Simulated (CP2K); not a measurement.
# Core excitations of furfural, part 2 of 2

Aim: the absorption lines of gas-phase furfural (O K edge), atom by atom, and how they depend on functional, basis and the core-level correction.

CP2K 2026.2; core excitations of furfural by linear-response TDDFT with core-valence separation.

So far. Step 2 (Geometry): The optimisation converged. Bond lengths (Å): O1–C2 1.231, C2–C3 1.452, C3–C4 1.379, C3–O7 1.389, C4–C5 1.420, C5–C6 1.374, C6–O7 1.361, C–H 1.084 to 1.115. Step 4 (GW2X correction, O K edge): Against PBEh(45%) in aug-cc-pVDZ, the leading lines move by +4.60 eV (O1, to 530.64) and +4.41 eV (O7, to 534.48).

### Step 5. Another basis, O K edge

Level of this step: core excitations by linear-response TDDFT with core-valence separation, all-electron GAPW, PBEh(45%) (CP2K).

Changed: basis from aug-cc-pVDZ to 6-31G*.

The input, run.inp:

```
&GLOBAL
  PROJECT mol
  RUN_TYPE ENERGY
  PRINT_LEVEL LOW
  PREFERRED_DIAG_LIBRARY SCALAPACK
&END GLOBAL
&FORCE_EVAL
  &DFT
    BASIS_SET_FILE_NAME EMSL_BASIS_SETS
    POTENTIAL_FILE_NAME POTENTIAL
    AUTO_BASIS RI_XAS MEDIUM
    CHARGE 0
    &MGRID
      CUTOFF 300
      REL_CUTOFF 50
      NGRIDS 5
    &END MGRID
    &QS
      METHOD GAPW
    &END QS
    &POISSON
      PERIODIC NONE
      PSOLVER WAVELET
    &END POISSON
    &SCF
      SCF_GUESS ATOMIC
      EPS_SCF 1.0E-07
      MAX_SCF 60
    &END SCF
    &XC
      &XC_FUNCTIONAL
        &HYB_GGA_XC_PBEH
          _BETA 0.45
        &END HYB_GGA_XC_PBEH
      &END XC_FUNCTIONAL
      &HF
        FRACTION 0.45
        &MEMORY
          MAX_MEMORY 6000
        &END MEMORY
      &END HF
    &END XC
    &XAS_TDP
      &DONOR_STATES
        DEFINE_EXCITED BY_INDEX
        ATOM_LIST 1 7
        STATE_TYPES 1s 1s
        N_SEARCH 7
        LOCALIZE
      &END DONOR_STATES
      TAMM_DANCOFF T
      N_EXCITED 30
      GRID O 150 200
      &KERNEL
        RI_REGION 3
        &XC_FUNCTIONAL
          &HYB_GGA_XC_PBEH
            _BETA 0.45
          &END HYB_GGA_XC_PBEH
        &END XC_FUNCTIONAL
        &EXACT_EXCHANGE
          FRACTION 0.45
        &END EXACT_EXCHANGE
      &END KERNEL
    &END XAS_TDP
    &LOCALIZE
    &END LOCALIZE
  &END DFT
  &SUBSYS
    &CELL
      ABC 14 14 14
      PERIODIC NONE
    &END CELL
    &TOPOLOGY
      &CENTER_COORDINATES
      &END CENTER_COORDINATES
    &END TOPOLOGY
    &COORD
      O    -2.729524    1.028709    0.328053
      C    -2.067643    0.013069    0.115117
      C    -0.617900   -0.002215    0.035226
      C     0.356520    0.966616    0.151214
      C     1.605967    0.316891   -0.032646
      C     1.322352   -1.010153   -0.248793
      O    -0.020147   -1.230753   -0.213798
      H    -2.551023   -0.981224   -0.033377
      H     0.169980    2.016847    0.344915
      H     2.593217    0.764594   -0.009918
      H     1.938203   -1.882382   -0.435994
    &END COORD
    &KIND O
      BASIS_SET 6-31G*
      POTENTIAL ALL
    &END KIND
    &KIND C
      BASIS_SET 6-31G*
      POTENTIAL ALL
    &END KIND
    &KIND H
      BASIS_SET 6-31G*
      POTENTIAL ALL
    &END KIND
  &END SUBSYS
&END FORCE_EVAL
```

Started as:

```sh
$ OMP_NUM_THREADS=4 cp2k.psmp -i run.inp -o run.out
```

Numbers of over 12 decimals in the logs are rounded to 6 here.

What it wrote:

```text
 [... SCF ...]
 Total energy:                                              -342.968845
 [...]
  # Start of calculations for donor state of type 1s for atom   1 of kind O
    The following localized MO(s) have been associated with the donor state(s)
    based on the overlap with the components of a minimal STO basis:
                                             Spin   MO index     overlap(sum)
                                                1          2          0.99837
[...]
Mulliken population analysis retricted to the associated MO(s) yields:
                                                  Spin  MO index     charge
                                                     1         1      0.999
    Calculations done:
    First singlet XAS excitation energy (eV):                530.155137
  !===========================================================================!
  !     End of TDDFPT driven X-rays absorption spectroscopy calculations      !
  !===========================================================================!
 ENERGY| Total FORCE_EVAL ( QS ) energy [hartree]           -342.968845
```

It took 40 s on 4 threads of Arm Neoverse V1, shared host; peak memory 1.8 GiB.

Against PBEh(45%) in aug-cc-pVDZ, the leading lines move by -0.01 eV (O1, to 526.03) and +0.08 eV (O7, to 530.15). The next line of O1 over the strength cut lies 6.35 eV higher, against 6.00.

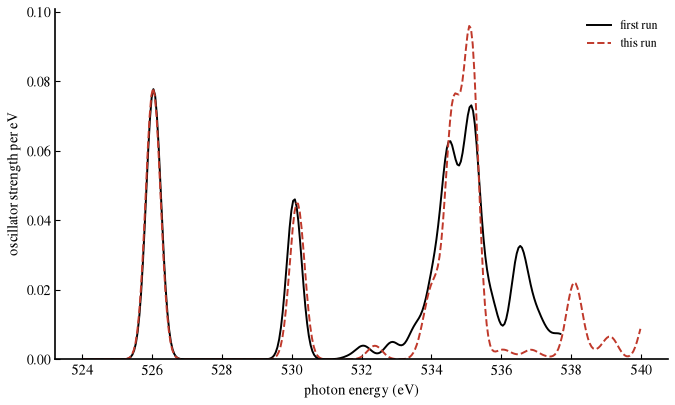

This run beside the first.

### Step 6. Another input, O K edge

In this try the input is made faulty on purpose, to show what that does.

The input, run.inp:

```
&GLOBAL
  PROJECT mol
  RUN_TYPE ENERGY
  PRINT_LEVEL LOW
  PREFERRED_DIAG_LIBRARY SCALAPACK
&END GLOBAL
&FORCE_EVAL
  &DFT
    BASIS_SET_FILE_NAME EMSL_BASIS_SETS
    POTENTIAL_FILE_NAME POTENTIAL
    AUTO_BASIS RI_XAS MEDIUM
    CHARGE 0
    &MGRID
      CUTOFF 300
      REL_CUTOFF 50
      NGRIDS 5
    &END MGRID
    &QS
      METHOD GAPW
    &END QS
    &POISSON
      PERIODIC NONE
      PSOLVER WAVELET
    &END POISSON
    &SCF
      SCF_GUESS RESTART
      EPS_SCF 1.0E-07
      MAX_SCF 60
    &END SCF
    &XC
      &XC_FUNCTIONAL
        &HYB_GGA_XC_PBEH
          _BETA 0.45
        &END HYB_GGA_XC_PBEH
      &END XC_FUNCTIONAL
      &HF
        FRACTION 0.45
        &MEMORY
          MAX_MEMORY 6000
        &END MEMORY
      &END HF
    &END XC
    &XAS_TDP
      &DONOR_STATES
        DEFINE_EXCITED BY_INDEX
        ATOM_LIST 1 7
        STATE_TYPES 1s 1s
        N_SEARCH 7
        LOCALIZE
      &END DONOR_STATES
      TAMM_DANCOFF T
      N_EXCITED 30
      GRID O 150 200
      &KERNEL
        RI_REGION 3
        &XC_FUNCTIONAL
          &HYB_GGA_XC_PBEH
            _BETA 0.45
          &END HYB_GGA_XC_PBEH
        &END XC_FUNCTIONAL
      &END KERNEL
    &END XAS_TDP
    &LOCALIZE
    &END LOCALIZE
  &END DFT
  &SUBSYS
    &CELL
      ABC 14 14 14
      PERIODIC NONE
    &END CELL
    &TOPOLOGY
      &CENTER_COORDINATES
      &END CENTER_COORDINATES
    &END TOPOLOGY
    &COORD
      O    -2.729524    1.028709    0.328053
      C    -2.067643    0.013069    0.115117
      C    -0.617900   -0.002215    0.035226
      C     0.356520    0.966616    0.151214
      C     1.605967    0.316891   -0.032646
      C     1.322352   -1.010153   -0.248793
      O    -0.020147   -1.230753   -0.213798
      H    -2.551023   -0.981224   -0.033377
      H     0.169980    2.016847    0.344915
      H     2.593217    0.764594   -0.009918
      H     1.938203   -1.882382   -0.435994
    &END COORD
    &KIND O
      BASIS_SET aug-cc-pVDZ
      POTENTIAL ALL
    &END KIND
    &KIND C
      BASIS_SET aug-cc-pVDZ
      POTENTIAL ALL
    &END KIND
    &KIND H
      BASIS_SET aug-cc-pVDZ
      POTENTIAL ALL
    &END KIND
  &END SUBSYS
&END FORCE_EVAL
```

What it wrote:

```text
 [... SCF ...]
 Total energy:                                              -343.021004
 [...]
  # Start of calculations for donor state of type 1s for atom   1 of kind O
    The following localized MO(s) have been associated with the donor state(s)
    based on the overlap with the components of a minimal STO basis:
                                             Spin   MO index     overlap(sum)
                                                1          2          0.99593
[...]
Mulliken population analysis retricted to the associated MO(s) yields:
                                                  Spin  MO index     charge
                                                     1         1      0.995
    Calculations done:
    First singlet XAS excitation energy (eV):                534.453423
  !===========================================================================!
  !     End of TDDFPT driven X-rays absorption spectroscopy calculations      !
  !===========================================================================!
 ENERGY| Total FORCE_EVAL ( QS ) energy [hartree]           -343.021004
```

The job ended after 18 s (4 threads; peak memory 2.5 GiB).

The input has a fault: exact exchange is left out of the kernel though the ground state has it. Against PBEh(45%) in aug-cc-pVDZ, the leading lines move by +5.91 eV (O1, to 531.95) and +4.38 eV (O7, to 534.45); the strength of O1's goes from 0.0414 to 0.0138, so the two may not be the same state. The next line of O1 over the strength cut lies 2.19 eV higher, against 6.00.

Exact exchange in the kernel carries most of the electron–hole attraction. Without it the lines fall back towards bare orbital-energy differences, higher up and mixed.

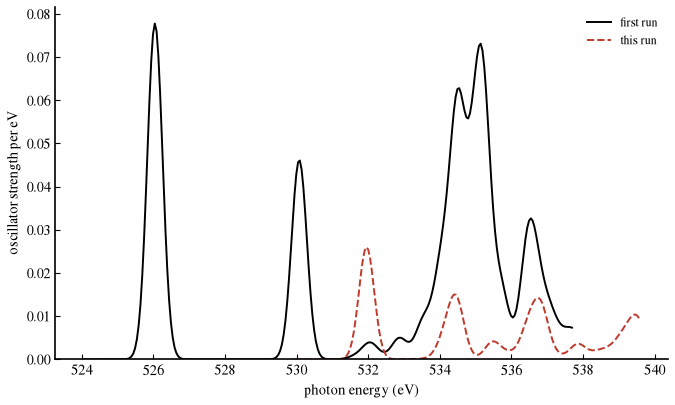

This run beside the first.

### Step 7. The O K edge level by level

```
           level  exact exchange (%)  O1 (eV)  O7 (eV)
       PBEh(45%)                  45   526.04   530.07
PBEh(45%) + GW2X                  45   530.64   534.48
```

Leading lines.

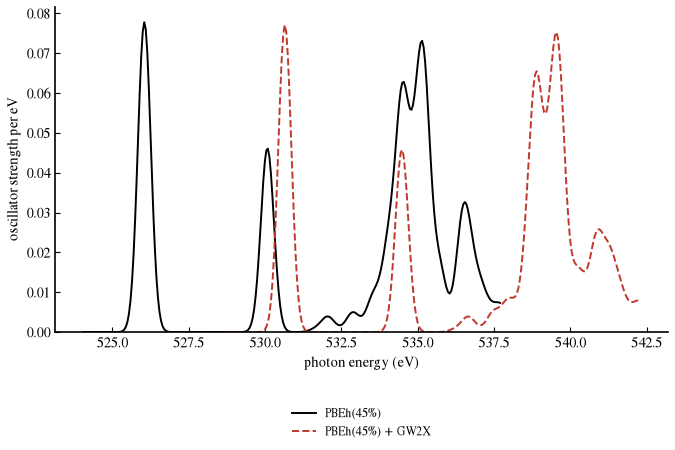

The spectrum at each level.

### Step 8. What came out

```yaml
o_1s_ionisation_energy_pbeh_45_gw2x: O1 537.65 and O7 540.08 eV
o_k_edge_leading_lines_pbeh_45_gw2x: O1 530.64 eV and O7 534.48 eV
```

What this shows: At PBEh(45%) + GW2X the leading lines run from O1 (bonded to C) to O7 (bonded to 2 C) over 3.84 eV. Not shown: BHandHLYP at the O K edge, which gave a spurious low root or one that runs against the share of exact exchange. Lines are vertical, at one geometry, with no vibrational structure. GW2X ionisation energies and lines can be off by 1 to 2 eV either way, and a good line position may hide errors that cancel. These values hold no scalar relativity, about 0.4 eV for O 1s. Rydberg lines, and the discretised continuum above threshold, depend on the basis and the box.

[Banner, clock and machine lines of the logs are left out without a mark of their own.]

[Logs are printed without paths, hosts, clocks, repeated set-up lines and the standing remarks that a program may print on its own settings, such as how far it seeks lower states.]

[Hosts, paths, dates, database ids (printed as entryN), source tags and the programs' standing remarks are cut or masked in the printed files.]
